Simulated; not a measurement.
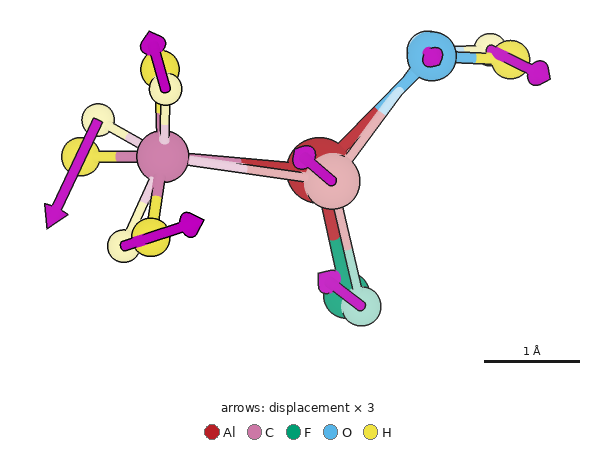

This is a relaxation of CH4AlFO. The starting structure is drawn faded, the final one solid; purple arrows show the displacements, magnified 3 times. The two geometries are superimposed by the best rigid fit.

A ball-and-stick model, seen at a tilt.

It is one of the separated products of a reaction.

Method: RKS PBE0-D4/def2-TZVP.

Input file:
```yaml
crystal:
  periodic: [false, false, false]
  atoms:
    - {symbol: Al, position_ang: [-0.117635, -0.424158, 0.406741]}
    - {symbol: C, position_ang: [-1.466460, -0.441987, -0.987805]}
    - {symbol: F, position_ang: [-0.562409, -0.162295, 1.997380]}
    - {symbol: O, position_ang: [1.334330, -1.301280, 0.172655]}
    - {symbol: H, position_ang: [-1.017534, -0.342314, -1.980500]}
    - {symbol: H, position_ang: [-2.022746, -1.384416, -0.982990]}
    - {symbol: H, position_ang: [-2.194169, 0.364829, -0.864896]}
    - {symbol: H, position_ang: [1.825460, -1.663129, 0.907959]}
basis:
  gaussian: {orbitals: def2-TZVP}
hamiltonian: {xc: pbe0, dispersion: d4}
relax: {f_tol: 0.005, max_steps: 200}
```

Launched with:
```bash
dft run in.yaml --threads 8 --pin off --events-out ev --progress --plain --max-ram 19148MiB
```

> What did the optimiser do to the structure, and how much energy did it gain?

After 22 accepted moves (25 points after the start) the energy has fallen by 3.46 kcal/mol. Largest force component: 1.3 eV/Å at the start, 0.0031 eV/Å at the end. The line search rejected the trial steps at points 4, 12, 18 of the run, counted from 0. The forces were under the threshold at step 22 (counted from 0), but the run went on from there. The largest move after the best rigid fit is that of H6, 0.43 Å. By element the largest moves are H 0.43 Å, Al 0.30 Å, F 0.30 Å, O 0.10 Å, C 0.02 Å. Near-neighbour distances that change, for instance: Al1–O4 1.712 → 1.689 Å, Al1–F3 1.672 → 1.654 Å, Al1–C2 1.940 → 1.929 Å. Among the angles between lasting bonds that change: F3–Al1–O4 115.8° → 118.3°, C2–Al1–O4 119.1° → 121.2°, Al1–O4–H8 121.6° → 123.7°. Among other motions, groups turn about Al1–C2 by about 30°. Cost: 13 s on 8 threads of Intel Xeon 6975P-C (shared host).
